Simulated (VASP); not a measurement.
# Li(111): what the settings do to the work function, part 2 of 5

Wanted: the error that each setting leaves in the work function or ionisation potential of Li(111).

VASP 6.6.1, plane waves and PAW; the level of theory is named at each step.

So far, highest filled level below the vacuum (eV): step 2 (the base run) 2.78.

### 3. Another mesh, mesh points along a 3, k-mesh 3×3×1

Level of this step: PBEsol; plane waves and PAW (Li) (VASP).

The mesh decides how well the Fermi level or the band edge is found.

File INCAR:

```
SYSTEM = Li
PREC = Normal
ENCUT = 350
EDIFF = 1E-06
NELM = 120
ISMEAR = 1
SIGMA = 0.1
LREAL = .FALSE.
ALGO = Normal
GGA = PS
NBANDS = 16
LORBIT = 11
LWAVE = .FALSE.
LCHARG = .FALSE.
NCORE = 4
IDIPOL = 3
LDIPOL = .TRUE.
DIPOL = 0.5 0.5 0.5
LVHAR = .TRUE.
LVACPOTAV = .TRUE.
```

File POSCAR:

```
Li
1.0
    4.9356053327      0.0000000000      0.0000000000
    2.4678026663      4.2743596012      0.0000000000
    0.0000000000      0.0000000000     28.0747621974
Li
11
Direct
    0.6666666667      0.6666666667      0.3205726174
    0.0000000000      0.0000000000      0.3564580939
    0.3333333333      0.3333333333      0.3923435704
    0.6666666667      0.6666666667      0.4282290470
    0.0000000000      0.0000000000      0.4641145235
    0.3333333333      0.3333333333      0.5000000000
    0.6666666667      0.6666666667      0.5358854765
    0.0000000000      0.0000000000      0.5717709530
    0.3333333333      0.3333333333      0.6076564296
    0.6666666667      0.6666666667      0.6435419061
    0.0000000000      0.0000000000      0.6794273826
```

File KPOINTS:

```
Automatic mesh
0
Gamma
3 3 1
0 0 0
```

Potentials, in the order of the species: Li (PBE family, release 64).

On the command line:

```sh
> mpirun -np 4 vasp_std
```

Log:

```text
[banner, memory and clock lines left out]
running    4 mpi-ranks, on    1 nodes
 distrk:  each k-point on    4 cores,    1 groups
 distr:  one band on    4 cores,    1 groups

 POSCAR found type information on POSCAR Li
 POSCAR found :  1 types and      11 ions
 [... a notice as in an earlier step ...]

 LDA part: xc-table for (Slater+PW92), standard interpolation
 POSCAR, INCAR and KPOINTS ok, starting setup
 FFT: planning ... GRIDC
 FFT: planning ... GRID_SOFT
 FFT: planning ... GRID
 WAVECAR not read
 entering main loop
       N       E                     dE             d eps       ncg     rms          rms(c)
DAV:   1    -0.538920547403E+01   -0.53892E+01   -0.18218E+03    96   0.275E+02
DAV:   2    -0.213738090940E+02   -0.15985E+02   -0.14666E+02   136   0.429E+01
DAV:   3    -0.222940944156E+02   -0.92029E+00   -0.91161E+00   128   0.111E+01
DAV:   4    -0.223415487554E+02   -0.47454E-01   -0.47449E-01   168   0.277E+00
DAV:   5    -0.223423669541E+02   -0.81820E-03   -0.81819E-03   152   0.343E-01    0.235E+00
DAV:   6    -0.203586902387E+02    0.19837E+01   -0.53913E+00   104   0.413E+00    0.145E+00
DAV:   7    -0.201195025198E+02    0.23919E+00   -0.16784E+00   112   0.217E+00    0.598E-01
DAV:   8    -0.200207771785E+02    0.98725E-01   -0.24701E-01   112   0.116E+00    0.375E-01
DAV:   9    -0.199994042239E+02    0.21373E-01   -0.42697E-02   144   0.557E-01    0.187E-01
DAV:  10    -0.199871170662E+02    0.12287E-01   -0.31688E-02   128   0.382E-01    0.128E-01
DAV:  11    -0.199914591658E+02   -0.43421E-02   -0.10545E-02   136   0.201E-01    0.707E-02
DAV:  12    -0.199938373163E+02   -0.23782E-02   -0.73328E-03   120   0.172E-01    0.311E-02
DAV:  13    -0.199950786019E+02   -0.12413E-02   -0.47513E-04   128   0.673E-02    0.196E-02
DAV:  14    -0.199968498651E+02   -0.17713E-02   -0.64037E-04    96   0.637E-02    0.953E-03
DAV:  15    -0.199971177050E+02   -0.26784E-03   -0.68498E-05   128   0.315E-02    0.552E-03
DAV:  16    -0.199973744037E+02   -0.25670E-03   -0.65327E-05   112   0.220E-02    0.275E-03
DAV:  17    -0.199973985556E+02   -0.24152E-04   -0.69036E-06   104   0.782E-03    0.194E-03
DAV:  18    -0.199974060996E+02   -0.75440E-05   -0.11649E-05   120   0.597E-03    0.749E-04
DAV:  19    -0.199974219204E+02   -0.15821E-04   -0.58809E-07   120   0.192E-03    0.446E-04
DAV:  20    -0.199974421023E+02   -0.20182E-04   -0.17518E-06   112   0.215E-03    0.253E-04
DAV:  21    -0.199974471598E+02   -0.50575E-05   -0.47850E-07   104   0.105E-03    0.220E-04
DAV:  22    -0.199974479796E+02   -0.81978E-06   -0.61020E-08   112   0.483E-04
 [... a notice as in an earlier step ...]

   1 F= -.19997448E+02 E0= -.19989903E+02  d E =-.226355E-01
```

Run time: 4.8 s. Hardware: 4 MPI ranks of Intel Xeon 6975P-C (Granite Rapids), shared host; peak memory 0.54 GiB.

OUTCAR, selected parts (step 3):

```text
 Found      3 irreducible k-points:

   k-points           NKPTS =      3   k-points in BZ     NKDIM =      3   number of bands    NBANDS=     16

   NELECT =      11.0000    total number of electrons

 E-fermi :  -1.6223

 k-point     1 :       0.0000    0.0000    0.0000
  band No.  band energies     occupation
      1      -4.8951      2.00000
      2      -4.4012      2.00000
      3      -3.6225      2.00000
      4      -2.5767      2.00000
      5      -1.5657      0.19233
      6      -0.4674     -0.00000
      7       0.6657      0.00000
      8       0.8668      0.00000
      9       0.8668      0.00000
    ...

 k-point     2 :       0.3333    0.0000    0.0000
  band No.  band energies     occupation
    ...
      2      -3.7032      2.00000
      3      -2.9199      2.00000
      4      -2.1281      2.00000
      5      -1.8769      2.00187
      6      -1.6205      0.96984
      7      -1.0672     -0.00000
      8      -0.8688     -0.00000
      9      -0.6447     -0.00000
     10      -0.2620     -0.00000
     11       0.1774     -0.00000
    ...

  Total       -1.0556707     -1.0556707     -1.4959601      0.0000000      0.0000000      0.0000000
  in kB       -2.8556928     -2.8556928     -4.0467189      0.0000000      0.0000000      0.0000000
  external PRESSURE =      -3.2527015 kB  Pullay stress =       0.0000000 kB

 POSITION                                       TOTAL-FORCE (eV/Angst)
 -----------------------------------------------------------------------------------
      4.93561      2.84957      9.00000        -0.000000     -0.000000     -0.001603
      0.00000      0.00000     10.00748         0.000000     -0.000000      0.277512
      2.46780      1.42479     11.01495         0.000000      0.000000     -0.021117
      4.93561      2.84957     12.02243         0.000000      0.000000     -0.114960
      0.00000      0.00000     13.02990        -0.000000     -0.000000     -0.067910
      2.46780      1.42479     14.03738         0.000000     -0.000000     -0.000000
      4.93561      2.84957     15.04486         0.000000      0.000000      0.067910
      0.00000      0.00000     16.05233         0.000000     -0.000000      0.114960
      2.46780      1.42479     17.05981         0.000000     -0.000000      0.021117
      4.93561      2.84957     18.06729        -0.000000      0.000000     -0.277512
      0.00000      0.00000     19.07476         0.000000      0.000000      0.001603
 -----------------------------------------------------------------------------------
    total drift:                                0.000000      0.000000      0.000000

  FREE ENERGIE OF THE ION-ELECTRON SYSTEM (eV)
  ---------------------------------------------------
  free  energy   TOTEN  =       -19.9974479796 eV

  energy  without entropy=      -19.9748124437  energy(sigma->0) =      -19.98990280

 vacuum level on the upper side and lower side of the slab         1.364         1.364

 total charge
# of ion       s       p       d       tot
------------------------------------------
    1        0.104   0.050   0.000   0.155
    2        0.111   0.081   0.000   0.192
    3        0.106   0.093   0.000   0.199
    4        0.114   0.094   0.000   0.208
    5        0.113   0.090   0.000   0.203
    6        0.106   0.096   0.000   0.202
    7        0.113   0.090   0.000   0.203
    8        0.114   0.094   0.000   0.208
    9        0.106   0.093   0.000   0.199
   10        0.111   0.081   0.000   0.192
   11        0.104   0.050   0.000   0.155
--------------------------------------------------
tot          1.204   0.913   0.000   2.117

[... 8 parts as in an earlier step ...]

[... 3 further parts left out ...]
```

This step gave:

```yaml
free_energy_toten: -20.00 eV
energy_at_zero_smearing: -19.99 eV
fermi_energy: -1.622 eV
vacuum_levels: 1.364, 1.364 eV
work_functions_of_the_upper_and_lower_face: 2.986, 2.986 eV
highest_filled_level_below_the_vacuum: 2.986 eV
```

Force by atom:

```csv
atom,x (eV/Å),y (eV/Å),z (eV/Å),size
Li1,0.000,0.000,-0.002,0.002
Li2,0.000,0.000,0.278,0.278
Li3,0.000,0.000,-0.021,0.021
Li4,0.000,0.000,-0.115,0.115
Li5,0.000,0.000,-0.068,0.068
Li6,0.000,0.000,0.000,0.000
Li7,0.000,0.000,0.068,0.068
Li8,0.000,0.000,0.115,0.115
Li9,0.000,0.000,0.021,0.021
Li10,0.000,0.000,-0.278,0.278
Li11,0.000,0.000,0.002,0.002
```

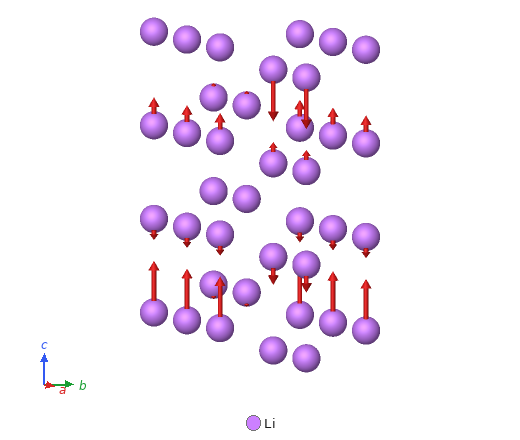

Force as arrows, the longest 0.278 eV/Å. 2×1×1 cells are drawn. Some periodic images of atoms are drawn too.

Against the base run its depth below the vacuum changes by +0.21 eV and the energy by +2.6 meV an atom.

### 4. Another mesh, mesh points along a 3, k-mesh 3×3×1 (run 2)

INCAR is that of step 3.

POSCAR is that of step 3.

KPOINTS is that of step 3.

On the command line:

```sh
> mpirun -np 4 vasp_std
```

Log:

```text
[... set-up lines as in an earlier step ...]
 entering main loop
       N       E                     dE             d eps       ncg     rms          rms(c)
[... 22 cycles as in an earlier step ...]
 [... a notice as in an earlier step ...]

   1 F= -.19997448E+02 E0= -.19989903E+02  d E =-.226355E-01
```

Wall time 4.2 s (4 MPI ranks); peak memory 0.54 GiB.

Parts of OUTCAR (step 4):

```text
[... 6 parts as in an earlier step ...]

[... 1 further part left out ...]
[key lines of the parts left out:]
E-fermi :  -1.6223
```

Against the base run its depth below the vacuum changes by +0.21 eV and the energy by +2.6 meV an atom.

### 5. Another mesh, mesh points along a 9, k-mesh 9×9×1

Changes to INCAR since step 4:

```diff
@@ -14,3 +14,3 @@
 LCHARG = .FALSE.
-NCORE = 4
+KPAR = 4
 IDIPOL = 3
```

POSCAR is that of step 4.

File KPOINTS:

```
Automatic mesh
0
Gamma
9 9 1
0 0 0
```

On the command line:

```sh
> mpirun -np 4 vasp_std
```

Log:

```text
[banner, memory and clock lines left out]
running    4 mpi-ranks, on    1 nodes
[...]
[... a notice as in an earlier step ...]

 LDA part: xc-table for (Slater+PW92), standard interpolation
 POSCAR, INCAR and KPOINTS ok, starting setup
[...]
entering main loop
       N       E                     dE             d eps       ncg     rms          rms(c)
DAV:   1    -0.380592437034E+01   -0.38059E+01   -0.18243E+03   384   0.276E+02
DAV:   2    -0.211465555162E+02   -0.17341E+02   -0.15754E+02   576   0.459E+01
DAV:   3    -0.221759058434E+02   -0.10294E+01   -0.10127E+01   512   0.113E+01
DAV:   4    -0.222263827117E+02   -0.50477E-01   -0.50459E-01   616   0.285E+00
[...]
DAV:  21    -0.200170107275E+02   -0.38073E-05   -0.23241E-07   440   0.113E-03    0.112E-04
DAV:  22    -0.200170126251E+02   -0.18976E-05   -0.15678E-07   392   0.738E-04    0.407E-05
DAV:  23    -0.200170127193E+02   -0.94142E-07   -0.60411E-09   424   0.268E-04
 [... a notice as in an earlier step ...]

   1 F= -.20017013E+02 E0= -.20017406E+02  d E =0.117895E-02
```

Wall time 12 s (4 MPI ranks); peak memory 1.1 GiB; 48 s of CPU time.

Parts of OUTCAR (step 5):

```text
  Total       -1.3790899     -1.3790899     -0.9280725      0.0000000     -0.0000000      0.0000000
  in kB       -3.7305734     -3.7305734     -2.5105271      0.0000000     -0.0000000      0.0000000
  external PRESSURE =      -3.3238913 kB  Pullay stress =       0.0000000 kB

 POSITION                                       TOTAL-FORCE (eV/Angst)
 -----------------------------------------------------------------------------------
      4.93561      2.84957      9.00000        -0.000000     -0.000000      0.020939
      0.00000      0.00000     10.00748        -0.000000      0.000000      0.196539
      2.46780      1.42479     11.01495        -0.000000     -0.000000     -0.086073
      4.93561      2.84957     12.02243        -0.000000     -0.000000     -0.092382
      0.00000      0.00000     13.02990         0.000000      0.000000      0.011082
      2.46780      1.42479     14.03738        -0.000000     -0.000000     -0.000000
      4.93561      2.84957     15.04486        -0.000000     -0.000000     -0.011082
      0.00000      0.00000     16.05233        -0.000000     -0.000000      0.092382
      2.46780      1.42479     17.05981        -0.000000     -0.000000      0.086073
      4.93561      2.84957     18.06729         0.000000      0.000000     -0.196539
      0.00000      0.00000     19.07476         0.000000      0.000000     -0.020939
 -----------------------------------------------------------------------------------
    total drift:                                0.000000      0.000000      0.000000

  FREE ENERGIE OF THE ION-ELECTRON SYSTEM (eV)
  ---------------------------------------------------
  free  energy   TOTEN  =       -20.0170127193 eV

  energy  without entropy=      -20.0181916725  energy(sigma->0) =      -20.01740570

[... 1 part as in an earlier step ...]

[... 2 further parts left out ...]
[key lines of the parts left out:]
E-fermi :  -1.5255
```

Against the base run its depth below the vacuum changes by +0.08 eV and the energy by +0.1 meV an atom.

### 6. Comparing the runs

Times are for 4 MPI ranks of Intel Xeon 6975P-C (Granite Rapids), shared host. The runs compared:

```
no.  mesh points along a  highest filled level below the vacuum (eV)  energy at zero smearing (eV)   time  memory (GiB)
  1                    3                                       2.986                        -19.99  4.8 s          0.54
  2                    3                                       2.986                        -19.99  4.2 s          0.54
  3                    9                                       2.862                        -20.02   12 s           1.1
```

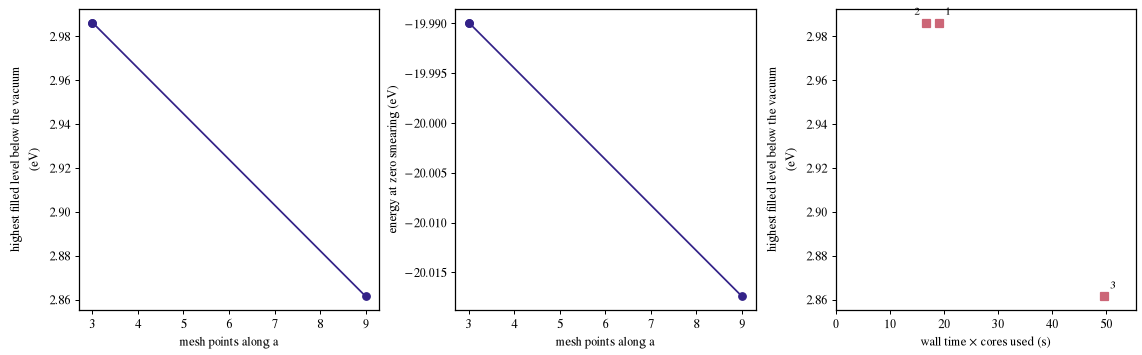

The series as plots; the last panel sets the first result against cost, with the runs numbered as in the table.

(Part 2 of 5 ends here.)

[Lines on the potential files, build, host, timing and source positions are cut from VASP's logs without a mark.]

[Logs are printed without paths, hosts, clocks, repeated set-up lines and the standing remarks that a program may print on its own settings, such as how far it seeks lower states.]

[Hosts, paths, dates, database ids (printed as entryN), source tags and the programs' standing remarks are cut or masked in the printed files.]

[Runs that stopped without an error message from VASP are left out.]

[In band tables of VASP the shares of atoms and orbitals are scaled to a sum of 1 inside the atoms' spheres.]
